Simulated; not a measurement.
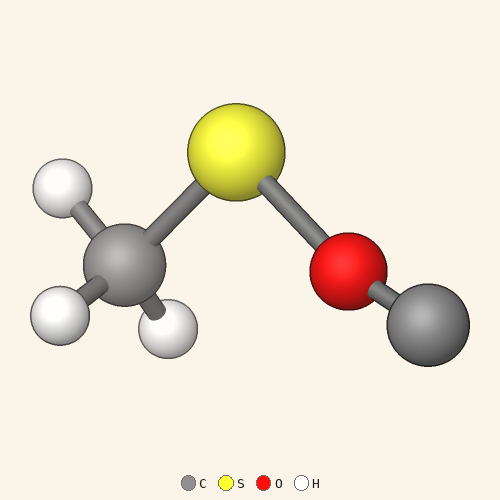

The species has charge +1 and is a spin singlet. The geometry was computed by an optimisation with PBE0-D4/def2-TZVP. No frequency run is at hand to confirm it as a minimum. Method: RKS PBE0-D4/def2-TZVPP.

### Estimate the HOMO energy (Kohn–Sham orbital).

−13.79 eV.

### Estimate the dispersion correction.

−8.5 kJ/mol.

### Estimate the HOMO–LUMO gap.

4.18 eV.

Timing: the PBE0-D4/def2-TZVPP run behind this (7 atoms in its input) took 1.7 s of wall time on 2 threads of Arm Neoverse V2. The host was shared, so the time is rough. The program was a development build.
